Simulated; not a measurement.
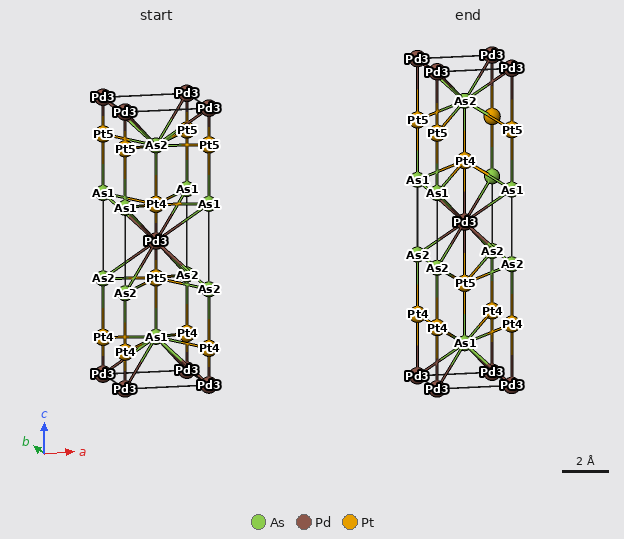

The structure of crystalline As2PdPt2 (built on the K2NiO2-139 type type) before (left) and after (right) a relaxation, at one scale.

A ball-and-stick model of the conventional cell (2 times the calculation's cell), seen slightly off an axis. Lengths and directions refer to the drawn axes.

Method: DFT, PBEsol, plane waves, PAW. Set-up: plane-wave cutoff 420 eV; k-point mesh 8 × 8 × 8; occupations fermi dirac; smearing width 0.03 eV; no spin polarisation; cell and atoms relaxed; force threshold 0.01 eV/Å; at most 120 steps.

Question: Summarise the run.

Answer: The largest moves relative to the cell, 0.86 Å, are those of Pt4 and Pt5. Pt5 goes along −c. Largest moves by element: Pt 0.86 Å, As 0.51 Å. Pd stays in place. The drawn cell changes as follows: a = b 3.781 → 3.369 Å (−10.9 %), c 12.278 → 14.064 Å (+14.5 %); the volume changes by −9.1 %. Near-neighbour distances that change, for instance: Pd3–Pt4 1.629 → 2.721 Å, As1–As2 3.792 → 3.314 Å, As1–Pd3 3.278 → 2.902 Å, As1–Pt4 2.687 → 2.609 Å. Among the angles between lasting bonds that change: Pt4–As1–Pt4 168.6° → 131.9°, As1–Pt4–As1 168.6° → 131.9°, Pt4–As1–Pt5 95.7° → 65.9°. The space group stays I4/mmm (No. 139). After 14 accepted moves (16 points after the start) the energy has fallen by 36.139 eV per cell of the calculation. Largest force component: 74 eV/Å at the start, under 0.0001 eV/Å at the end. The pressure goes from 150.38 to 0.00 GPa. At 2 points the geometry stayed and the basis and grid were re-selected for the new cell (energy shift of 6.6 meV per cell of the calculation at most each time). The run took 65 s on 2 threads of Intel(R) Xeon(R) 6975P-C (Granite Rapids), with other jobs on the host, peak memory 0.6 GiB.
